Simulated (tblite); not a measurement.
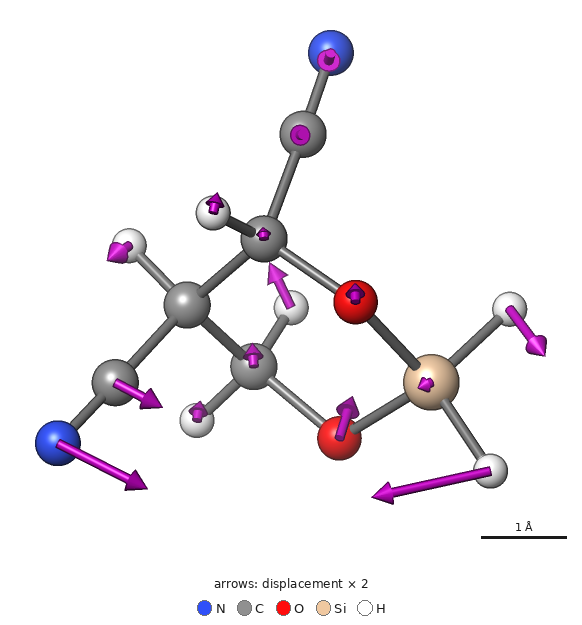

This is a relaxation of C5H6N2O2Si. The starting structure is drawn; purple arrows show the displacements, 2 times their true length. The two geometries are superimposed by the best rigid fit.

A ball-and-stick model, seen face on.

Method: GFN2-xTB geometry optimisation, gas phase (tblite). 

**What happened in the run?**

The energy falls by 6.48 kcal/mol in 67 geometry steps. The atom that moves furthest after the best rigid fit is an H atom (0.74 Å). Largest moves by element: H 0.74 Å, N 0.61 Å, C 0.33 Å, O 0.33 Å, Si 0.10 Å. Among the contacts that change: H–Si 1.483 → 1.446 Å, C–O 1.429 → 1.393 Å, C–N 1.165 → 1.142 Å, C–C 1.479 → 1.456 Å. Bond angles that change, for instance: H–Si–H 112.5° → 119.5°, C–O–Si 117.8° → 123.7°, O–Si–H 110.6° → 105.1°. Groups turn about O–Si by about 30°, O–Si by about 25°. The run took 0.56 s on 1 thread of Arm Neoverse V1, on a shared host.
